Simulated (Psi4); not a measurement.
## GaNH₂F₂: excited-state calculation

The run: excited-state calculation of GaNH₂F₂. Method and program: TDA (wB97X)/cc-pVTZ, RKS (Psi4 1.11).

The geometry comes from this level: PBE0-D4/def2-TZVP.

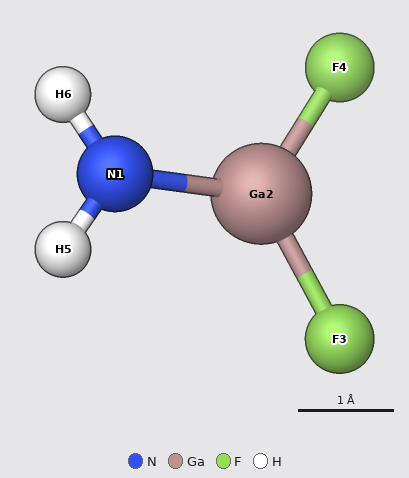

**Figure 1.** The structure as given in the input (ball-and-stick view, seen at a tilt; atoms are numbered from 1 in the order of the input). Sticks mark near contacts. Bond lengths as drawn: F–Ga 1.74 Å, Ga–N 1.79 Å and H–N 1.01 Å.

## Input file (f2gah2n.py)
```python
import psi4

psi4.set_memory(1600000000)
psi4.set_num_threads(1)
psi4.set_output_file('run.log', False)

molecule = psi4.geometry("""
0 1
N     -0.56219352     1.82112907    -0.32635570
Ga     0.53706016    -1.35172110     0.07936850
F      3.18418852    -2.08172230     1.88537975
F     -0.86039230    -3.90738671    -1.44261692
H      0.04743213     3.22160510     0.80445641
H     -2.26672649     2.17715347    -1.08734841
units au
symmetry c1
""")

options = {'basis': 'cc-pVTZ', 'puream': True, 'scf_type': 'df', 'dft_radial_points': 99, 'dft_spherical_points': 590, 'save_jk': True, 'df_basis_scf': 'def2-universal-jkfit'}
psi4.set_options(options)

from psi4.driver.procrouting.response.scf_response import tdscf_excitations
energy_value, wavefunction = psi4.energy('WB97X', molecule=molecule, return_wfn=True)
states = tdscf_excitations(wavefunction, states=3, tda=True)
for k, s in enumerate(states, 1):
    print(f"root {k}: {s['EXCITATION ENERGY'] * 27.211386:.4f} eV  f = {s['OSCILLATOR STRENGTH (LEN)']:.4f}  {s['SYMMETRY']}")
print('E =', round(energy_value, 9))
for k, v in sorted(psi4.core.scalar_variables().items()):
    print(f'{k:45s} {v:18.10f}')
```

Machine: 1 thread of Intel Xeon @ 2.50GHz (Skylake/Cascade Lake), 160 GiB of memory available, shared host.

Launched with:
```bash
python f2gah2n.py
```

## The program's output
```
h
    h
    h

    -----------------------------------------------------------------------

    Memory:     1.5 GiB
    Threads:    1
                ecpint, einsums, f̶o̶r̶t̶e̶, gauxc, gcp, g̶d̶m̶a̶, geometric, g̶p̶u̶_̶d̶f̶c̶c̶,
                i̶n̶t̶e̶g̶r̶a̶t̶o̶r̶x̶x̶, i̶p̶i̶, libefp, m̶d̶i̶, m̶p̶2̶d̶, m̶r̶c̶c̶, ooo,
                o̶p̶e̶n̶f̶e̶r̶m̶i̶o̶n̶p̶s̶i̶4̶, pcmsolver, p̶s̶i̶4̶f̶o̶c̶k̶c̶i̶, p̶s̶i̶x̶a̶s̶,
                p̶y̶e̶i̶n̶s̶u̶m̶s̶, r̶e̶s̶p̶, s̶i̶m̶i̶n̶t̶, s̶n̶s̶m̶p̶2̶,
                v̶2̶r̶d̶m̶_̶c̶a̶s̶s̶c̶f̶

   => Loading Basis Set <=

    Name: CC-PVTZ
    Role: ORBITAL
    Keyword: BASIS

         ---------------------------------------------------------
                                   SCF
                              RKS Reference
                        1 Threads,   1525 MiB Core
         ---------------------------------------------------------

  ==> Geometry <==

    Molecular point group: c1
    Full point group: C1

    Geometry (in Bohr), charge = 0, multiplicity = 1:

       Center              X                  Y                   Z               Mass
    ------------   -----------------  -----------------  -----------------  -----------------
         N           -1.140165385076     3.252784105160    -0.399782871111    14.003074004430
         GA          -0.040911705076     0.079933935160     0.005941328889    68.925573500000
         F            2.606216654924    -0.650067264840     1.811952578889    18.998403162730
         F           -1.438364165076    -2.475731674840    -1.516044091111    18.998403162730
         H           -0.530539735076     4.653260135160     0.731029238889     1.007825032230
         H           -2.844698355076     3.608808505160    -1.160775581111     1.007825032230

  Running in c1 symmetry.

  Rotational constants: A =      0.20229  B =      0.19051  C =      0.09820 [cm^-1]
  Rotational constants: A =   6064.50527  B =   5711.32640  C =   2943.94755 [MHz]
  Nuclear repulsion =  296.371046466717985

  Charge       = 0
  Multiplicity = 1
  Electrons    = 58
  Nalpha       = 29
  Nbeta        = 29

  ==> Algorithm <==

  SCF Algorithm Type is DF.
  DIIS enabled.
  MOM disabled.
  Fractional occupation disabled.
  Guess Type is SAD.
  Energy threshold   = 1.00e-06
  Density threshold  = 1.00e-06
  Integral threshold = 1.00e-12

  ==> Primary Basis <==

  Basis Set: CC-PVTZ
    Blend: CC-PVTZ
    Number of shells: 57
    Number of basis functions: 161
    Number of Cartesian functions: 184
    Spherical Harmonics?: true
    Max angular momentum: 3

  ==> DFT Potential <==

   => LibXC <=

    Version 7.1.2

   => Composite Functional: WB97X <=

    wB97X Hyb-GGA Exchange-Correlation Functional

    Deriv               =              1
    GGA                 =           TRUE
    Meta                =          FALSE

    Exchange Hybrid     =           TRUE
    MP2 Hybrid          =          FALSE

   => Exchange-Correlation Functionals <=

    1.0000   wB97X range-separated functional

   => Exact (HF) Exchange <=

    0.8423            HF,LR [omega = 0.3000]
    0.1577               HF

   => LibXC Density Thresholds  <==

    XC_HYB_GGA_XC_WB97X:  1.00E-14

   => Molecular Quadrature <=

    Radial Scheme          =       TREUTLER
    Pruning Scheme         =           NONE
    Nuclear Scheme         =       TREUTLER

    Blocking Scheme        =         OCTREE
    BS radius alpha        =              1
    Pruning alpha          =              1
    Radial Points          =             99
    Spherical Points       =            590
    Total Points           =         336127
    Total Blocks           =           2445
    Max Points             =            256
    Max Functions          =            161
    Weights Tolerance      =       1.00E-15

   => Loading Basis Set <=

    Name: DEF2-UNIVERSAL-JKFIT
    Role: JKFIT
    Keyword: DF_BASIS_SCF

  ==> Integral Setup <==

  DFHelper Memory: AOs need 0.300 GiB; user supplied 0.300 GiB.
  SCF_SUBTYPE=INCORE selected. In-core MEM_DF algorithm will be used.
  Using in-core AOs.

  ==> MemDFJK: Density-Fitted J/K Matrices <==

    J tasked:                   Yes
    K tasked:                   Yes
    wK tasked:                  Yes
    Omega:                3.000E-01
    Memory [MiB]:               307
    Algorithm:                 Core
    Schwarz Cutoff:           1E-12
    Mask sparsity (%):       5.5708
    Fitting Condition:        1E-10

   => Auxiliary Basis Set <=

  Basis Set: DEF2-UNIVERSAL-JKFIT
    Blend: DEF2-UNIVERSAL-JKFIT
    Number of shells: 147
    Number of basis functions: 533
    Number of Cartesian functions: 690
    Spherical Harmonics?: true
    Max angular momentum: 5

  Cached 50.0% of DFT collocation blocks in 0.543 [GiB].

  Minimum eigenvalue in the overlap matrix is 1.4523943853E-03.
  Reciprocal condition number of the overlap matrix is 2.4183938127E-04.
    Using symmetric orthogonalization.

  ==> Pre-Iterations <==

  SCF Guess: Superposition of Atomic Densities via on-the-fly atomic UHF (no occupation information).

   -------------------------
    Irrep   Nso     Nmo
   -------------------------
     A        161     161
   -------------------------
    Total     161     161
   -------------------------

  ==> Iterations <==

                           Total Energy        Delta E     RMS |[F,P]|

   @DF-RKS iter SAD: -2176.64196063123927   -2.17664e+03   0.00000e+00
   @DF-RKS iter   1: -2179.57106044697821   -2.92910e+00   1.25080e-02 ADIIS/DIIS
   @DF-RKS iter   2: -2178.84866581233609    7.22395e-01   2.00859e-02 ADIIS/DIIS
   @DF-RKS iter   3: -2180.72484373780799   -1.87618e+00   7.51671e-04 ADIIS/DIIS
   @DF-RKS iter   4: -2180.72758151030030   -2.73777e-03   6.12696e-04 ADIIS/DIIS
   @DF-RKS iter   5: -2180.73075519982604   -3.17369e-03   7.64955e-05 DIIS
   @DF-RKS iter   6: -2180.73083330665622   -7.81068e-05   1.85265e-05 DIIS
   @DF-RKS iter   7: -2180.73083689564282   -3.58899e-06   1.07411e-05 DIIS
   @DF-RKS iter   8: -2180.73083816060080   -1.26496e-06   1.86743e-06 DIIS
   @DF-RKS iter   9: -2180.73083823248544   -7.18846e-08   3.48402e-07 DIIS
  Energy and wave function converged.

  ==> Post-Iterations <==

   Electrons on quadrature grid:
      Ntotal   =   57.9999989570 ; deviation = -1.043e-06

    Orbital Energies [Eh]
    ---------------------

    Doubly Occupied:

       1A   -372.415837     2A    -45.981582     3A    -40.737717
       4A    -40.732405     5A    -40.731558     6A    -24.704819
       7A    -24.704811     8A    -14.405989     9A     -5.638773
      10A     -3.932123    11A     -3.921465    12A     -3.918896
      13A     -1.269728    14A     -1.264007    15A     -1.020030
      16A     -0.988805    17A     -0.986894    18A     -0.985141
      19A     -0.975618    20A     -0.952418    21A     -0.620476
      22A     -0.615627    23A     -0.542537    24A     -0.533050
      25A     -0.519721    26A     -0.500342    27A     -0.493877
      28A     -0.489321    29A     -0.396767

    Virtual:

      30A      0.031460    31A      0.072250    32A      0.128433
      33A      0.139613    34A      0.184840    35A      0.202349
      36A      0.216501    37A      0.258146    38A      0.315704
      39A      0.327011    40A      0.339698    41A      0.346734
      42A      0.376941    43A      0.461390    44A      0.484306
      45A      0.547575    46A      0.578115    47A      0.608108
      48A      0.626662    49A      0.656463    50A      0.739466
      51A      0.778334    52A      0.818902    53A      0.863576
      54A      0.883895    55A      0.952927    56A      0.959513
      57A      0.986313    58A      1.015373    59A      1.021879
      60A      1.028129    61A      1.055132    62A      1.070615
      63A      1.072438    64A      1.094805    65A      1.108138
      66A      1.143545    67A      1.190152    68A      1.233603
      69A      1.236894    70A      1.271574    71A      1.302017
      72A      1.304669    73A      1.435900    74A      1.445688
      75A      1.616316    76A      1.678013    77A      1.678913
      78A      1.729570    79A      1.802052    80A      1.855903
      81A      1.885302    82A      2.008873    83A      2.114748
      84A      2.175953    85A      2.215169    86A      2.221864
      87A      2.322927    88A      2.386994    89A      2.407673
      90A      2.448087    91A      2.471571    92A      2.527007
      93A      2.604784    94A      2.705084    95A      2.877854
      96A      2.878786    97A      2.985847    98A      3.079373
      99A      3.229695   100A      3.303644   101A      3.330733
     102A      3.351368   103A      3.534317   104A      3.610112
     105A      3.696290   106A      3.737520   107A      3.758565
     108A      3.969916   109A      4.000939   110A      4.003434
     111A      4.060465   112A      4.171673   113A      4.206883
     114A      4.306149   115A      4.399708   116A      4.471034
     117A      4.639261   118A      4.773569   119A      4.779236
     120A      4.808947   121A      4.852853   122A      4.893364
     123A      4.905433   124A      5.013862   125A      5.032633
     126A      5.110900   127A      5.423637   128A      5.654981
     129A      5.751499   130A      5.753767   131A      5.796379
     132A      5.956681   133A      6.159168   134A      6.897115
     135A      6.989748   136A      6.997389   137A      6.998511
     138A      7.002408   139A      7.004186   140A      7.007857
     141A      7.010016   142A      7.011974   143A      7.023108
     144A      7.023453   145A      7.026457   146A      7.034847
     147A      7.048566   148A      7.053882   149A      8.385762
     150A      8.410973   151A      8.434928   152A      8.438486
     153A      8.591261   154A      8.600065   155A      8.643843
     156A      8.707438   157A      8.757490   158A      8.877289
     159A     11.016270   160A     11.200311   161A     11.993466

    Final Occupation by Irrep:
              A
    DOCC [    29 ]
    NA   [    29 ]
    NB   [    29 ]

  @DF-RKS Final Energy: -2180.73083823248544

   => Energetics <=

    Nuclear Repulsion Energy =            296.3710464667179849
    One-Electron Energy =               -3629.9780218047021663
    Two-Electron Energy =                1232.7823998330186441
    DFT Exchange-Correlation Energy =     -79.9062627275195894
    Empirical Dispersion Energy =           0.0000000000000000
    VV10 Nonlocal Energy =                  0.0000000000000000
    Total Energy =                      -2180.7308382324854392

Computation Completed

Properties will be evaluated at   0.000000,   0.000000,   0.000000 [a0]

Properties computed using the SCF density matrix

 Multipole Moments:

 ------------------------------------------------------------------------------------
     Multipole            Electronic (a.u.)      Nuclear  (a.u.)        Total (a.u.)
 ------------------------------------------------------------------------------------

 L = 1.  Multiply by 2.5417464519 to convert [e a0] to [Debye]
 Dipole X            :          1.5413124           -2.1139862           -0.5726738
 Dipole Y            :         -4.2236205            5.3773189            1.1536984
 Dipole Z            :          0.4447465           -0.3808689            0.0638777
 Magnitude           :                                                    1.2895952

 ------------------------------------------------------------------------------------

	total time  =         36 seconds =       0.60 minutes

******************************************************************************************
**********                               WARNING                                **********
**********       The names of excited state variables changed between 1.5       **********
**********     and 1.6. For a quick solution, remove the symmetry specifier     **********
**********   from the variable name. For full details, see 'Notes on Psivars'   **********
**********                        in the documentation.                         **********
******************************************************************************************

         ---------------------------------------------------------
                         TDSCF excitation energies
         ---------------------------------------------------------

  ==> Options <==

     Residual threshold  : 1.0000e-04
     Initial guess       : denominators
     Reference           : RHF
     Solver type         : TDA (Davidson)

  ==> Requested Excitations <==

      3 singlet states with A symmetry

  ==> Seeking the lowest 3 singlet states with A symmetry

                         Generalized Davidson Solver

  ==> Options <==

    Max number of iterations        = 60
    Eigenvector tolerance           = 1.0000e-04
    Max number of expansion vectors = 600

  => Iterations <=
                           Max[D[value]]     Max[|R|]   # vectors
  DavidsonSolver iter   1:   3.21938e-01  1.03043e-01     12
  DavidsonSolver iter   2:   1.36916e-02  4.38130e-02     15
  DavidsonSolver iter   3:   1.94073e-03  1.70254e-02     18
  DavidsonSolver iter   4:   2.01363e-04  4.99704e-03     21
  DavidsonSolver iter   5:   2.83962e-05  2.86217e-03     24
  DavidsonSolver iter   6:   8.25448e-06  1.32732e-03     27
  DavidsonSolver iter   7:   1.25229e-06  5.11319e-04     29
  DavidsonSolver iter   8:   1.32644e-07  1.81898e-04     31
  DavidsonSolver iter   9:   5.84537e-08  1.54107e-04     33
  DavidsonSolver iter  10:   3.08905e-07  9.00684e-04     34
  DavidsonSolver iter  11:   9.87711e-04  2.05396e-02     35
  DavidsonSolver iter  12:   2.96872e-04  9.42963e-03     36
  DavidsonSolver iter  13:   4.87493e-05  2.72759e-03     37
  DavidsonSolver iter  14:   5.30469e-06  1.08652e-03     38
  DavidsonSolver iter  15:   6.57746e-07  4.30871e-04     39
  DavidsonSolver iter  16:   1.01049e-07  2.42440e-04     40
  DavidsonSolver iter  17:   7.60898e-08  2.45830e-04     41
  DavidsonSolver iter  18:   4.33815e-08  1.37457e-04     42
  DavidsonSolver iter  19:   1.87815e-08  9.86447e-05     43      Converged

******************************************************************************************
**********                               WARNING                                **********
**********  Length-gauge rotatory strengths are **NOT** gauge-origin invariant  **********
******************************************************************************************

                                    Excitation Energy         Total Energy        Oscillator Strength             Rotatory Strength
     #   Sym: GS->ES (Trans)        au              eV              au          au (length)    au (velocity)    au (length)    au (velocity)
    ---- -------------------- --------------- --------------- --------------- --------------- --------------- --------------- ---------------
     1        A->A (1 A)       0.22169         6.03243        -2180.50915      0.0508          0.0440          0.0001          0.0002
     2        A->A (1 A)       0.28570         7.77425        -2180.44514      0.0316          0.0000          0.0003          0.0000
     3        A->A (1 A)       0.30907         8.41022        -2180.42177      0.0280          0.0281          0.0006          0.0008

Contributing excitations
Only contributions with abs(coeff) > 1.00e-01 will be printed:

Excited State    1 (1 A):   0.22169 au   205.53 nm f = 0.0508
  Sums of squares: Xssq =  1.000000e+00
     29a  ->  30a     0.974774 (95.018%)
     29a  ->  31a     0.123305 ( 1.520%)
     29a  ->  32a     0.109148 ( 1.191%)
     29a  ->  36a    -0.113022 ( 1.277%)

Excited State    2 (1 A):   0.28570 au   159.48 nm f = 0.0316
  Sums of squares: Xssq =  1.000000e+00
     28a  ->  30a    -0.404155 (16.334%)
     29a  ->  31a     0.881009 (77.618%)

Excited State    3 (1 A):   0.30907 au   147.42 nm f = 0.0280
  Sums of squares: Xssq =  1.000000e+00
     24a  ->  30a    -0.146337 ( 2.141%)
     26a  ->  30a     0.234344 ( 5.492%)
     27a  ->  30a    -0.908838 (82.599%)
     27a  ->  32a     0.173119 ( 2.997%)
     28a  ->  33a    -0.146571 ( 2.148%)

******************************************************************************************
**********                               WARNING                                **********
**********       The names of excited state variables changed between 1.5       **********
**********     and 1.6. For a quick solution, remove the symmetry specifier     **********
**********   from the variable name. For full details, see 'Notes on Psivars'   **********
**********                        in the documentation.                         **********
******************************************************************************************
```

## Standard output
```
root 1: 6.0324 eV  f = 0.0508  A
root 2: 7.7743 eV  f = 0.0316  A
root 3: 8.4102 eV  f = 0.0280  A
E = -2180.730838232
CURRENT ENERGY                                  -2180.7308382325
CURRENT REFERENCE ENERGY                        -2180.7308382325
DD SOLVATION ENERGY                                 0.0000000000
DFT FUNCTIONAL TOTAL ENERGY                     -2180.7308382325
DFT TOTAL ENERGY                                -2180.7308382325
DFT VV10 ENERGY                                     0.0000000000
DFT XC ENERGY                                     -79.9062627275
GRID ELECTRONS ALPHA                               28.9999994785
GRID ELECTRONS BETA                                28.9999994785
GRID ELECTRONS TOTAL                               57.9999989570
NUCLEAR REPULSION ENERGY                          296.3710464667
ONE-ELECTRON ENERGY                             -3629.9780218047
PCM POLARIZATION ENERGY                             0.0000000000
PE ENERGY                                           0.0000000000
SCF ITERATION ENERGY                            -2180.7308382325
SCF ITERATIONS                                      9.0000000000
SCF TOTAL ENERGY                                -2180.7308382325
TWO-ELECTRON ENERGY                              1232.7823998330
XC GRID RADIAL POINTS                              99.0000000000
XC GRID SPHERICAL POINTS                          590.0000000000
XC GRID TOTAL POINTS                           336127.0000000000
```

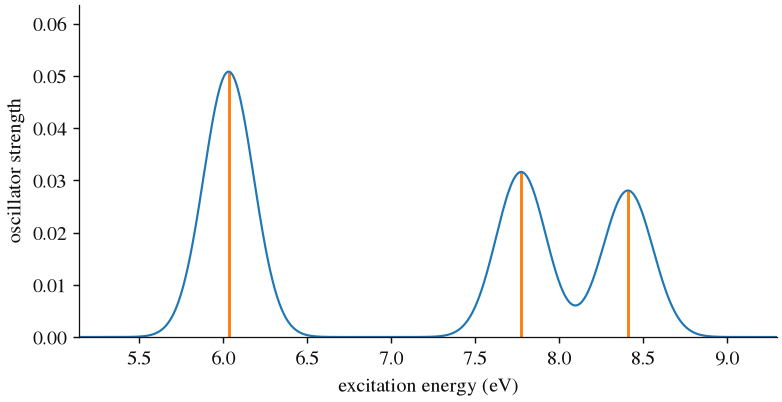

**Figure 2.** Computed excitations as sticks (degenerate states added up, dark ones marked on the axis), with a Gaussian envelope of 0.35 eV full width at half maximum, scaled to the tallest. Of the 3 states the lowest lies at 6.03 eV (f = 0.051); the strongest line is at 6.03 eV, or 206 nm (f = 0.051).

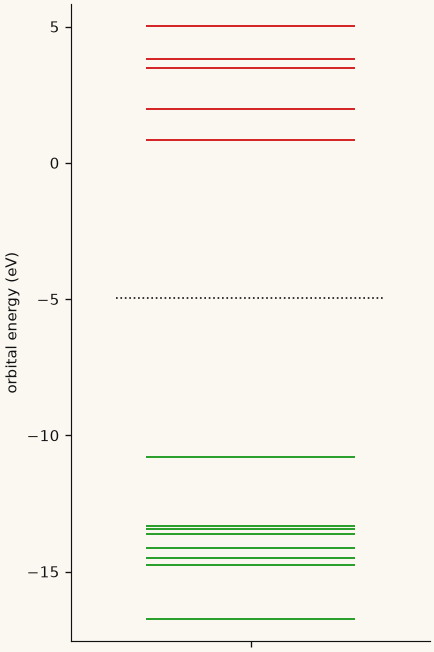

**Figure 3.** Orbital energies near the frontier; the dotted line parts filled from empty levels, and levels within 0.02 eV of each other stand side by side. Highest filled −10.80 eV, lowest empty 0.86 eV, 11.66 eV apart.

## Results in brief

```tsv
quantity	value
outcome	converged
total energy	−2180.730838 hartree
basis functions	161
HOMO	−10.80 eV
LUMO	0.86 eV
dipole moment	3.28 D
lowest excitation	6.03 eV
wall time	2.4 min
peak memory	1.5 GiB
```
